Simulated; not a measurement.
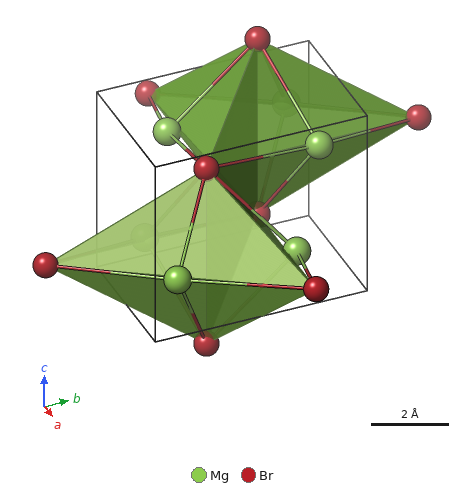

The structure (polyhedral view of the cell of the calculation, seen slightly off an axis; polyhedra are completed across the faces of the cell).

**Mg3Br: single-point calculation**

- system: Mg3Br (P6₃/mmc, 8 atoms in the cell)
- method: DFT, PBE, plane waves, PAW, no spin polarisation

The structure was made by swapping elements on the sites of another compound; it need not be a known phase.

**Input file**
```yaml
crystal:
  lattice:
    - [7.462736151, 0.0, 0.0]
    - [-3.7313680755, 6.4629190885, 0.0]
    - [0.0, 0.0, 4.7613095525]
  atoms:
    - { symbol: Mg, position: [0.85397893, 0.7079578599, 0.25] }
    - { symbol: Mg, position: [0.14602107, 0.85397893, 0.75] }
    - { symbol: Mg, position: [0.2920421401, 0.14602107, 0.25] }
    - { symbol: Mg, position: [0.14602107, 0.2920421401, 0.75] }
    - { symbol: Mg, position: [0.85397893, 0.14602107, 0.25] }
    - { symbol: Mg, position: [0.7079578599, 0.85397893, 0.75] }
    - { symbol: Br, position: [0.3333333333, 0.6666666667, 0.25] }
    - { symbol: Br, position: [0.6666666667, 0.3333333333, 0.75] }
basis:
  ecutwfc: 420
kpoints:
  mp_grid: { grid: [6, 6, 8] }
hamiltonian:
  xc: pbe
scf:
  occupations: { method: gaussian, width: 0.1 }
  mixing: { preconditioner: ldos }
output:
  forces: true
  eigenvalues: true
  stress: true
```

Command:
```bash
dft run input.yaml --threads 1 --pin off --max-ram 2560MiB --backend cpu --events-out ev --progress --plain --runs-dir out
```

**Log**
```
Engine: dft, x86_64-unknown-linux-gnu
Pseudopotentials: kind: paw
Pseudopotential: Mg, paw, valence charge 10, recommended cutoff 420 eV (normal), Mg.paw
Pseudopotential: Br, paw, valence charge 7, recommended cutoff 420 eV (normal), Br.paw
Functional definition: PBE
  parameter kappa = 0.804
  parameter beta = 0.06672455060314922
  exchange = pbe_x(kappa = kappa, mu = beta*pi^2/3)
  correlation = pbe_c(beta = beta)
Crystal: 8 atoms, lattice volume = 229.643 Å³
Basis set: ecut = 420 eV, 4479 PW (Γ), exchange–correlation on 100×100×64 points (8 copies of the dense FFT grid, shifted against one another)
Bands: 45, of which v1, the nominal top of the filled ones, is band 37 counted from 1 (36 counted from 0)
Symmetry: 24 space group operations
Space group: P63/mmc (ITA 194), of the structure as read, at distance tolerance 6.1e-5 Å
k-points: 35 of 288
Non-local potential: Mg, projectors of the file, l = 0: 3, l = 1: 2, l = 2: 1
Non-local potential: Br, projectors of the file, l = 0: 2, l = 1: 2, l = 2: 2
PAW form: soft (Blöchl's): semilocal exchange-correlation on the pseudo side does not see the compensation charge
PAW one-centre angular grid: Mg, 110 points (default); XC on 64 Gauss nodes
PAW one-centre angular grid: Br, 110 points (default); XC on 64 Gauss nodes
Initial density: superposition of atomic densities (neutral atoms: chi_scale 0, normalization atom), corrected by the library's trained network
Initial wavefunctions: pseudopotential atomic-orbital guess
Functional: x = pbe(κ = 0.804, μ = 0.2195149727645171), c = pbe(β = 0.06672455060314922)
SCF iter   1: F=—  HF=-17109.489772 eV  |F-HF|=—  |Δ(HF+E_count)|=         —  Δρ=2.53e-3  dr2=5.64e-2  ethr=1.77e-3  ⟨swp⟩=10.8  Hψ=8170  notcnv=0
SCF iter   2: F=—  HF=-17109.479690 eV  |F-HF|=—  |Δ(HF+E_count)|=   1.01e-2  Δρ=1.29e-3  dr2=1.29e-2  ethr=7.62e-5  ⟨swp⟩=2.0  Hψ=2532  notcnv=0  defer=46
SCF iter   3: F=—  HF=-17109.477573 eV  |F-HF|=—  |Δ(HF+E_count)|=   2.12e-3  Δρ=2.11e-4  dr2=3.03e-4  ethr=1.74e-5  ⟨swp⟩=2.0  Hψ=1919  notcnv=0  defer=46
SCF iter   4: F=—  HF=-17109.477619 eV  |F-HF|=—  |Δ(HF+E_count)|=   4.61e-5  Δρ=3.83e-5  dr2=6.05e-6  ethr=4.10e-7  ⟨swp⟩=2.0  Hψ=1949  notcnv=0  defer=46
SCF iter   5: F=—  HF=-17109.477839 eV  |F-HF|=—  |Δ(HF+E_count)|=   2.20e-4  Δρ=8.83e-6  dr2=2.41e-7  ethr=8.18e-9  ⟨swp⟩=2.0  Hψ=2003  notcnv=0  defer=28
SCF iter   6: F=-17109.477839 eV  HF=-17109.477839 eV  |F-HF|=1.46e-8  |Δ(HF+E_count)|=   2.13e-7  Δρ=2.97e-6  dr2=1.71e-8  ethr=1.35e-10  ⟨swp⟩=11.1  Hψ=7470  notcnv=0
SCF 1 converged in 6 iterations: F = -17109.477839 eV  dr2 = 1.71e-8
  greatest PAW one-centre occupation: 1.000 electrons in one spin orbital (limit 2), on the Mg atom at site 3 (counted from 0), in its partial waves of l = 0
SCF converged after 6 iterations
Free energy (F): -17109.477839 eV
Harris-Foulkes:  -17109.477839 eV  (|F-HF|=1.46e-8)
Internal energy: -17109.465984 eV  (E = F + TS)
E sigma→0 (E₀):  -17109.471912 eV
Entropy (-TS):   -0.011855 eV (-1.482 meV/atom)
Fermi energy:    4.599493 eV
--- Per-component energies (eV) ---
  E_band       = -2273.328995
  E_kinetic    = 709.544097
  E_local      = -11127.709545  (includes V_loc(G=0)·N_el)
  E_nonlocal   = 719.079230
  E_hartree    = 4023.625500
  E_xc         = -694.513906
  E_vxc        = -420.696060  (∫ρ·V_xc dr)
  E_paw        = -6252.475492  (= ΣΔE_a)
  E_vpaw       = -200.788219  (= ΣTr[D̂ρ^β])
  E_aug_tail   = -0.000011  (compensation charges beyond the density's cutoff)
  E_ewald      = -4487.015858
  E_smearing   = -0.011855  (= −TS)
  E_closure    = -0.000000  (closes the sum)
  Σ components = -17109.477839   (vs F -17109.477839, Δ=0.00e0)
--- Forces (eV/Å), atoms counted from 1 ---
  atom   1  Mg    -0.00000000     0.00281733     0.00000000
  atom   2  Mg    -0.00243988     0.00140866    -0.00000000
  atom   3  Mg    -0.00243988    -0.00140866     0.00000000
  atom   4  Mg    -0.00000000    -0.00281733    -0.00000000
  atom   5  Mg     0.00243988    -0.00140866     0.00000000
  atom   6  Mg     0.00243988     0.00140866    -0.00000000
  atom   7  Br     0.00000000     0.00000000     0.00000000
  atom   8  Br     0.00000000     0.00000000    -0.00000000
  max |Σ_I F_I| component: 4.48e-18 eV/Å
--- Stress (GPa, compression-positive) ---
       -0.012261       0.000000       0.000000
       -0.000000      -0.012261       0.000000
        0.000000       0.000000      -0.039802
  P = ⅓ Tr σ = -0.0214 GPa (-0.214 kbar)
--- Band table (eV; the first three rows and the last of 35) ---
  k-point 0: bands = ["-71.9423", "-71.9409", "-71.9409", "-71.9390", "-71.9390", "-71.9385", "-38.7156", "-38.7120", "-38.7112", "-38.7112", "-38.7097", "-38.7097", "-38.7069", "-38.7020", "-38.7020", "-38.7001", "-38.7001", "-38.6970", "-38.6945", "-38.6856", "-38.6856", "-38.6695", "-38.6695", "-38.6622", "-11.2179", "-11.1435", "-0.8668", "-0.1642", "-0.1642", "0.0985", "0.0985", "0.4810", "0.8014", "2.8614", "2.8614", "3.8971", "4.8293", "5.2424", "5.7721", "5.7721", "6.6173", "7.1098", "7.1098", "8.4000", "8.4000"]
  k-point 1: bands = ["-71.9422", "-71.9408", "-71.9408", "-71.9391", "-71.9391", "-71.9387", "-38.7155", "-38.7116", "-38.7116", "-38.7114", "-38.7099", "-38.7099", "-38.7078", "-38.7022", "-38.7022", "-38.7006", "-38.7006", "-38.6976", "-38.6927", "-38.6842", "-38.6842", "-38.6695", "-38.6695", "-38.6633", "-11.2100", "-11.1411", "-0.8189", "-0.1170", "-0.1170", "0.1398", "0.1398", "0.3077", "0.7011", "2.8800", "2.8800", "4.1560", "4.1568", "5.5097", "5.5875", "5.5875", "6.5464", "6.5464", "7.5114", "7.5746", "7.5746"]
  k-point 2: bands = ["-71.9418", "-71.9406", "-71.9406", "-71.9393", "-71.9393", "-71.9391", "-38.7149", "-38.7123", "-38.7123", "-38.7105", "-38.7105", "-38.7098", "-38.7096", "-38.7027", "-38.7027", "-38.7016", "-38.7016", "-38.6992", "-38.6884", "-38.6808", "-38.6808", "-38.6700", "-38.6700", "-38.6664", "-11.1896", "-11.1366", "-0.7196", "-0.0563", "0.0112", "0.0112", "0.2386", "0.2386", "0.5924", "2.9465", "2.9465", "3.0680", "4.7833", "4.8938", "4.8938", "6.1700", "6.1700", "6.3267", "6.7724", "6.7724", "8.8805"]
  k-point 34: bands = ["-71.9404", "-71.9404", "-71.9400", "-71.9400", "-71.9400", "-71.9400", "-38.7127", "-38.7127", "-38.7123", "-38.7123", "-38.7123", "-38.7123", "-38.7046", "-38.7046", "-38.7033", "-38.7033", "-38.7031", "-38.7031", "-38.6767", "-38.6767", "-38.6736", "-38.6736", "-38.6736", "-38.6736", "-11.1445", "-11.1445", "-0.5772", "-0.5772", "-0.1497", "-0.1497", "0.5046", "0.5046", "1.6948", "1.6948", "2.9469", "2.9469", "4.3906", "4.3906", "6.1101", "6.1101", "6.3354", "6.3354", "6.4298", "6.4298", "8.0635"]
```

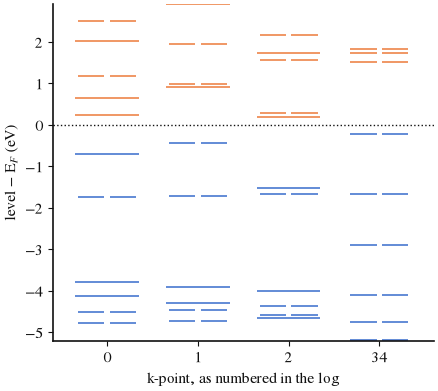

Kohn–Sham levels near the Fermi level (dotted) at the few k-points that the log prints; levels within 0.02 eV of each other stand side by side. The system is metallic on the full mesh.

**Results in brief**

```tsv
quantity	value
outcome	converged
space group (tolerance 0.01 Å)	P6₃/mmc (194)
electrons treated	74
free energy	−17109.4778 eV
Fermi energy	4.599 eV
gap on the k-point mesh	none (metallic)
pressure	−0.02 GPa
largest force (length of the vector)	0.003 eV/Å
hardware	1 thread of INTEL XEON PLATINUM @ 2.10GHz (Emerald Rapids), 24 GiB of memory available, shared host
wall time	9 s
peak memory	0.57 GiB
```

Settings chosen away from the usual ones: scf.mixing.preconditioner set to ldos.
